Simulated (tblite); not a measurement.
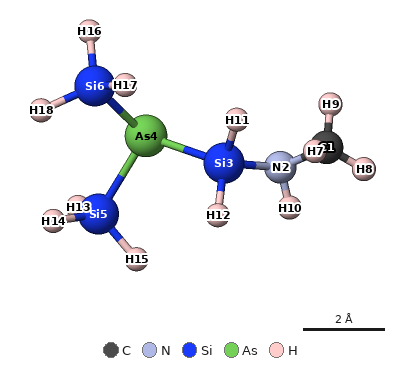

This is the input geometry for a relaxation of CH12AsNSi3. Style: ball-and-stick. Shown at a tilt.

Level of theory: tblite, GFN2-xTB geometry optimisation, gas phase.

```xyz
18

C     3.3167    0.4268   -0.3257
N     2.2101   -0.5083   -0.5639
Si    0.8281    0.1356    0.3430
As   -1.1824   -0.1281   -0.8123
Si   -2.1774   -2.0740    0.0031
Si   -2.5409    1.6801   -0.2598
H     3.0594    0.9768    0.6034
H     4.2877   -0.0696   -0.2391
H     3.3039    1.1018   -1.2077
H     2.5328   -1.4303   -0.1709
H     1.0538    1.5989    0.4523
H     0.8083   -0.5084    1.6519
H    -2.7223   -2.7989   -1.1644
H    -3.2617   -1.7236    0.9307
H    -1.1291   -2.8672    0.6558
H    -2.8147    2.4390   -1.4684
H    -1.7744    2.5231    0.7001
H    -3.8066    1.2326    0.3618
```

Q: Where does the relaxation end?

A: The energy falls by 86.3 kJ/mol in 271 geometry steps. H17 moves most after the best rigid fit: 1.59 Å. Largest moves by element: H 1.59 Å, Si 0.55 Å, N 0.45 Å, C 0.38 Å, As 0.34 Å. Near-neighbour distances that change, for instance: N2–Si3 1.774 → 1.720 Å, N2–H10 1.053 → 1.010 Å, C1–N2 1.468 → 1.440 Å, Si3–H12 1.459 → 1.485 Å. Bond angles that change, for instance: C1–N2–Si3 105.8° → 122.5°, Si3–As4–Si6 107.3° → 95.8°, Si5–As4–Si6 108.4° → 97.4°. Among other motions, groups turn about As4–Si6 by about 60°, As4–Si5 by about 45°.

The structure at the end:

```xyz
18

C     3.3587    0.0918   -0.1409
N     2.0140   -0.1024   -0.6171
Si    0.6504    0.6148    0.1478
As   -1.1414   -0.0777   -1.1496
Si   -1.7898   -1.9316    0.0825
Si   -2.6632    1.4176   -0.2604
H     3.4525    1.1147    0.2154
H     3.6171   -0.5829    0.6835
H     4.0743   -0.0624   -0.9507
H     1.8944   -1.0130   -1.0379
H     0.9107    2.0628    0.0863
H     0.5448    0.3029    1.5953
H    -3.0924   -2.4272   -0.3869
H    -1.9185   -1.7168    1.5333
H    -0.8275   -3.0329   -0.0900
H    -2.3039    2.7925   -0.6341
H    -2.7797    1.3971    1.2073
H    -4.0091    1.1590   -0.7940
```

The end point in the same view:

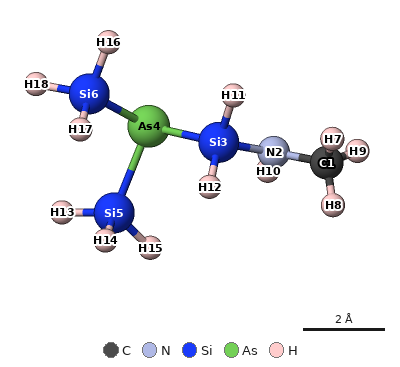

Run time: the GFN2-xTB geometry optimisation behind this (18 atoms in its input) took 4.3 s of wall time on one thread of Arm Neoverse N1, with a peak memory of 0.18 GiB. The host was shared, so the time is rough.
